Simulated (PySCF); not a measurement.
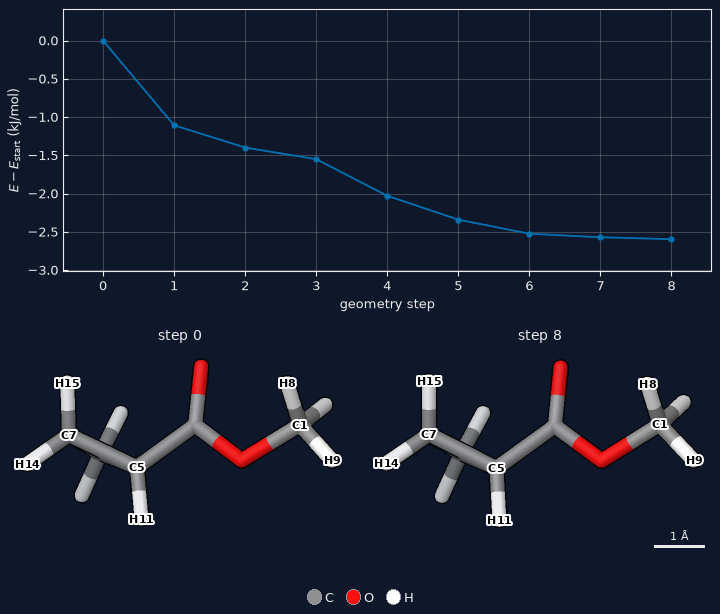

First and last geometry of a relaxation of C5H8O2, with the history of the run. The picture is a stick view, seen at a tilt.

The start comes from GFN2-xTB.

All numbers below come from PBE0-D3(BJ)/def2-SVP geometry optimisation, gas phase (PySCF). 

### What do the curves and the structures tell?

It converged. The atom that moves furthest after the best rigid fit is an H atom (0.066 Å). By element the largest moves are H 0.066 Å, O 0.024 Å, C 0.024 Å. Near-neighbour distances that change, for instance: C–H 1.081 → 1.091 Å, C–O 1.344 → 1.338 Å, C–O 1.421 → 1.416 Å. Over 8 geometry steps the energy falls by 2.60 kJ/mol. Cost: 55 s on 1 thread of Arm Neoverse V2 (shared host).
